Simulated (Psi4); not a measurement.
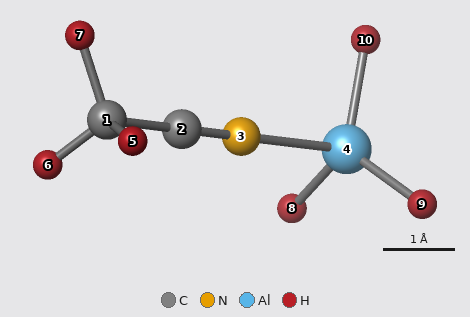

*The structure as given in the input (ball-and-stick view, seen at a tilt; atoms are numbered from 1 in the order of the input). Sticks mark near contacts.*

Bond lengths as drawn: Al–H 1.60 Å, Al–N 2.02 Å, C–C 1.44 Å, C–H 1.09 to 1.25 Å and C–N 1.14 Å.

## Single-point calculation, with input and output: C$_{2}$H$_{6}$AlN

- system: C$_{2}$H$_{6}$AlN, SMILES CC#[N+][AlH3-]
- method: DSD-PBEP86/6-31G*, RKS (Psi4 1.11)

A bond length was changed on purpose from its optimised value.

**Input (c2h6aln.in)**
```
memory 2200 MB

molecule molecule1 {
  C     -1.110281     1.465580    -1.125322
  C     -0.455281     0.454780    -0.333122
  N      0.064519    -0.346420     0.295278
  Al     0.988819    -1.761020     1.409178
  H     -1.609681     2.179780    -0.468722
  H     -1.849181     0.998380    -1.778422
  H     -0.261100     2.069000    -1.825000
  H      0.427319    -3.069820     0.679878
  H      0.380219    -1.395820     2.843278
  H      2.510519    -1.354020     1.127478
  symmetry c1
}

set basis 6-31G*
set reference rks
set puream true
set e_convergence 1e-09
set d_convergence 1e-08
set scf_type pk
set dft_radial_points 99
set dft_spherical_points 590
set num_frozen_docc 8

result, w = energy('dsd-pbep86', return_wfn=True)
```

Command:
```bash
psi4 c2h6aln.in c2h6aln.out -n 1
```

**What the program printed**
```
Psi4 1.11 release

   => Loading Basis Set <=

    Name: 6-31G*
    Role: ORBITAL
    Keyword: BASIS

         ---------------------------------------------------------
                                   SCF
                              RKS Reference
                        1 Threads,   2098 MiB Core
         ---------------------------------------------------------

  ==> Geometry <==

    Molecular point group: c1
    Full point group: C1

    Geometry (in Angstrom), charge = 0, multiplicity = 1:

       Center              X                  Y                   Z               Mass
    ------------   -----------------  -----------------  -----------------  -----------------
         C           -1.228419022557     1.886500398784    -1.480632764992    12.000000000000
         C           -0.573419022557     0.875700398784    -0.688432764992    12.000000000000
         N           -0.053619022557     0.074500398784    -0.060032764992    14.003074004430
         AL           0.870680977443    -1.340099601216     1.053867235008    26.981538530000
         H           -1.727819022557     2.600700398784    -0.824032764992     1.007825032230
         H           -1.967319022557     1.419300398784    -2.133732764992     1.007825032230
         H           -0.379238022557     2.489920398784    -2.180310764992     1.007825032230
         H            0.309180977443    -2.648899601216     0.324567235008     1.007825032230
         H            0.262080977443    -0.974899601216     2.487967235008     1.007825032230
         H            2.392380977443    -0.933099601216     0.772167235008     1.007825032230

  Running in c1 symmetry.

  Rotational constants: A =      1.52166  B =      0.06655  C =      0.06646 [cm^-1]
  Rotational constants: A =  45618.20940  B =   1995.24999  C =   1992.56134 [MHz]
  Nuclear repulsion =  131.009592753373170

  Charge       = 0
  Multiplicity = 1
  Electrons    = 38
  Nalpha       = 19
  Nbeta        = 19

  ==> Algorithm <==

  SCF Algorithm Type is PK.
  DIIS enabled.
  MOM disabled.
  Fractional occupation disabled.
  Guess Type is SAD.
  Energy threshold   = 1.00e-09
  Density threshold  = 1.00e-08
  Integral threshold = 1.00e-12

  ==> Primary Basis <==

  Basis Set: 6-31G*
    Blend: 6-31G*
    Number of shells: 38
    Number of basis functions: 72
    Number of Cartesian functions: 76
    Spherical Harmonics?: true
    Max angular momentum: 2

  ==> DFT Potential <==

   => LibXC <=

    Version 7.1.2

   => Composite Functional: DSD-PBEP86 <=

    DSD-PBEP86 SCS Double Hybrid XC Functional (not dispersion corrected)

    Deriv               =              1
    GGA                 =           TRUE
    Meta                =          FALSE

    Exchange Hybrid     =           TRUE
    MP2 Hybrid          =           TRUE

   => Exchange Functionals <=

    0.2800     XC_GGA_X_PBE

   => Exact (HF) Exchange <=

    0.7200               HF

   => Correlation Functionals <=

    0.4400     XC_GGA_C_P86

   => MP2 Correlation <=

    MP2 SCS Hybrid      =           TRUE
    MP2 OS Alpha        =       0.510000
    MP2 SS Alpha        =       0.360000

   => LibXC Density Thresholds  <==

    XC_GGA_C_P86:  1.00E-15
    XC_GGA_X_PBE:  1.00E-15

   => Molecular Quadrature <=

    Radial Scheme          =       TREUTLER
    Pruning Scheme         =           NONE
    Nuclear Scheme         =       TREUTLER

    Blocking Scheme        =         OCTREE
    BS radius alpha        =              1
    Pruning alpha          =              1
    Radial Points          =             99
    Spherical Points       =            590
    Total Points           =         556900
    Total Blocks           =           3971
    Max Points             =            256
    Max Functions          =             71
    Weights Tolerance      =       1.00E-15

  ==> Integral Setup <==

  Using in-core PK algorithm.
   Calculation information:
      Number of atoms:                  10
      Number of AO shells:              38
      Number of primitives:             96
      Number of atomic orbitals:        76
      Number of basis functions:        72

      Integral cutoff                 1.00e-12
      Number of threads:                 1

  Performing in-core PK
  Using 6909012 doubles for integral storage.
  We computed 234353 shell quartets total.
  Whereas there are 274911 unique shell quartets.

  ==> DiskJK: Disk-Based J/K Matrices <==

    J tasked:                  Yes
    K tasked:                  Yes
    wK tasked:                  No
    Memory [MiB]:              648
    Schwarz Cutoff:          1E-12

  Cached 100.0% of DFT collocation blocks in 0.904 [GiB].

  Minimum eigenvalue in the overlap matrix is 1.3959094431E-03.
  Reciprocal condition number of the overlap matrix is 3.0866813862E-04.
    Using symmetric orthogonalization.

  ==> Pre-Iterations <==

  SCF Guess: Superposition of Atomic Densities via on-the-fly atomic UHF (no occupation information).

   -------------------------
    Irrep   Nso     Nmo
   -------------------------
     A         72      72
   -------------------------
    Total      72      72
   -------------------------

  ==> Iterations <==

                        Total Energy        Delta E     RMS |[F,P]|

   @RKS iter SAD:  -374.91696725297305   -3.74917e+02   0.00000e+00
   @RKS iter   1:  -375.99400859905796   -1.07704e+00   6.12702e-03 DIIS/ADIIS
   @RKS iter   2:  -375.99892308180540   -4.91448e-03   6.95095e-03 DIIS/ADIIS
   @RKS iter   3:  -376.10494219831946   -1.06019e-01   8.07655e-04 DIIS/ADIIS
   @RKS iter   4:  -376.10681596488996   -1.87377e-03   2.61648e-04 DIIS/ADIIS
   @RKS iter   5:  -376.10707138904041   -2.55424e-04   4.40685e-05 DIIS
   @RKS iter   6:  -376.10707883829963   -7.44926e-06   1.25128e-05 DIIS
   @RKS iter   7:  -376.10707933372476   -4.95425e-07   2.81384e-06 DIIS
   @RKS iter   8:  -376.10707936027131   -2.65466e-08   5.17323e-07 DIIS
   @RKS iter   9:  -376.10707936132866   -1.05734e-09   8.05406e-08 DIIS
   @RKS iter  10:  -376.10707936138573   -5.70708e-11   2.40620e-08 DIIS
   @RKS iter  11:  -376.10707936139374   -8.01492e-12   9.07405e-09 DIIS
  Energy and wave function converged.

  ==> Post-Iterations <==

   Electrons on quadrature grid:
      Ntotal   =   38.0000003755 ; deviation = 3.755e-07

    Orbital Energies [Eh]
    ---------------------

    Doubly Occupied:

       1A    -57.549434     2A    -15.216267     3A    -10.993959
       4A    -10.967291     5A     -4.569467     6A     -2.965081
       7A     -2.961172     8A     -2.961170     9A     -1.200764
      10A     -0.999313    11A     -0.701253    12A     -0.637431
      13A     -0.625233    14A     -0.597754    15A     -0.498836
      16A     -0.491598    17A     -0.436085    18A     -0.333249
      19A     -0.333197

    Virtual:

      20A      0.056764    21A      0.070916    22A      0.094390
      23A      0.134527    24A      0.163678    25A      0.163973
      26A      0.196162    27A      0.206498    28A      0.220190
      29A      0.253196    30A      0.287768    31A      0.350860
      32A      0.350954    33A      0.352917    34A      0.406911
      35A      0.593060    36A      0.600316    37A      0.661289
      38A      0.667730    39A      0.712679    40A      0.713972
      41A      0.735959    42A      0.774196    43A      0.778011
      44A      0.841423    45A      0.867463    46A      0.911422
      47A      0.960295    48A      1.016248    49A      1.066123
      50A      1.067786    51A      1.195195    52A      1.265967
      53A      1.306776    54A      1.306880    55A      1.484648
      56A      1.538792    57A      1.542309    58A      1.593693
      59A      1.609289    60A      1.609775    61A      1.750161
      62A      2.017965    63A      2.030088    64A      2.091721
      65A      2.092999    66A      2.252263    67A      2.376496
      68A      2.379857    69A      2.917953    70A      2.922627
      71A      3.108566    72A      3.493363

    Final Occupation by Irrep:
              A
    DOCC [    19 ]
    NA   [    19 ]
    NB   [    19 ]

  @RKS Final Energy:  -376.10707936139374

   => Energetics <=

    Nuclear Repulsion Energy =            131.0095927533731697
    One-Electron Energy =                -776.3429487901728407
    Two-Electron Energy =                 280.1821788421724477
    DFT Exchange-Correlation Energy =     -10.9559021667665757
    Empirical Dispersion Energy =           0.0000000000000000
    VV10 Nonlocal Energy =                  0.0000000000000000
    Total Energy =                       -376.1070793613937440

Computation Completed

Properties will be evaluated at   0.000000,   0.000000,   0.000000 [a0]

Properties computed using the SCF density matrix

 Multipole Moments:

 ------------------------------------------------------------------------------------
     Multipole            Electronic (a.u.)      Nuclear  (a.u.)        Total (a.u.)
 ------------------------------------------------------------------------------------

 L = 1.  Multiply by 2.5417464519 to convert [e a0] to [Debye]
 Dipole X            :          0.2991264           -1.8486092           -1.5494828
 Dipole Y            :         -0.6859567            3.0735170            2.3875603
 Dipole Z            :          0.5568346           -2.4334439           -1.8766093
 Magnitude           :                                                    3.4092527

 ------------------------------------------------------------------------------------

	total time  =         12 seconds =       0.20 minutes

   => Loading Basis Set <=

    Name: (6-31G* AUX)
    Role: RIFIT
    Keyword: DF_BASIS_MP2

	 --------------------------------------------------------
	                          DF-MP2
	      2nd-Order Density-Fitted Moller-Plesset Theory
	              RMP2 Wavefunction,   1 Threads

	 --------------------------------------------------------

   => Auxiliary Basis Set <=

  Basis Set: (6-31G* AUX)
    Blend: CC-PVDZ-RI
    Number of shells: 114
    Number of basis functions: 328
    Number of Cartesian functions: 378
    Spherical Harmonics?: true
    Max angular momentum: 3

	 --------------------------------------------------------
	                 NBF =    72, NAUX =   328
	 --------------------------------------------------------
	   CLASS    FOCC     OCC    AOCC    AVIR     VIR    FVIR
	   PAIRS       8      19      11      53      53       0
	 --------------------------------------------------------

	-----------------------------------------------------------
	 ==================> DF-MP2 Energies <====================
	-----------------------------------------------------------
	 Reference Energy          =    -376.1070793613937440 [Eh]
	 Singles Energy            =      -0.0000000000000000 [Eh]
	 Same-Spin Energy          =      -0.1243832092730223 [Eh]
	 Opposite-Spin Energy      =      -0.4032956094048930 [Eh]
	 Correlation Energy        =      -0.5276788186779152 [Eh]
	 Total Energy              =    -376.6347581800716853 [Eh]
	-----------------------------------------------------------
	 ================> DF-SCS-MP2 Energies <==================
	-----------------------------------------------------------
	 SCS Same-Spin Scale       =       0.3600000000000000 [-]
	 SCS Opposite-Spin Scale   =       0.5100000000000000 [-]
	 SCS Same-Spin Energy      =      -0.0447779553382880 [Eh]
	 SCS Opposite-Spin Energy  =      -0.2056807607964954 [Eh]
	 SCS Correlation Energy    =      -0.5254158010435456 [Eh]
	 SCS Total Energy          =    -376.6324951624372943 [Eh]
	-----------------------------------------------------------

    DSD-PBEP86 Energy Summary
    -------------------------
    DFT Reference Energy                  =  -376.1070793613937440
    Scaled MP2 Correlation                =    -0.2504587161347834
    @Final double-hybrid DFT total energy =  -376.3575380775285453

	total time  =          0 seconds =       0.00 minutes

    Psi4 run time: 0:00:11.53
```

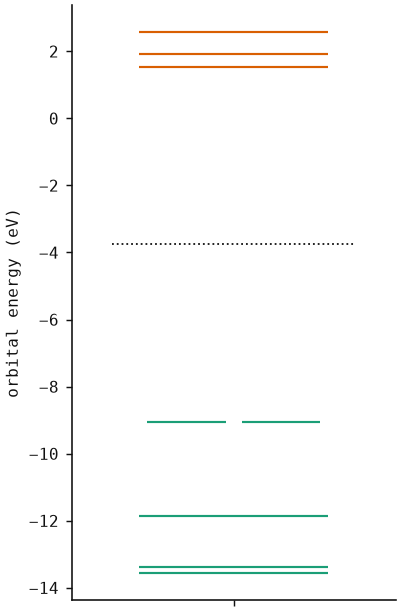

*Orbital energies near the frontier; the dotted line parts filled from empty levels, and levels within 0.02 eV of each other stand side by side.*

Highest filled −9.07 eV, lowest empty 1.54 eV, 10.61 eV apart.

**Results in brief**

| quantity | value |
| --- | --- |
| outcome | converged |
| total energy | −376.357538 hartree |
| SCF energy | −376.107079 hartree |
| basis functions | 72 |
| HOMO | −9.07 eV |
| LUMO | 1.54 eV |
| hardware | 1 thread of Intel Xeon @ 2.90GHz (Ice Lake), 64 GiB of memory available, shared host |
| wall time | 13 s |
| peak memory | 1.2 GiB |
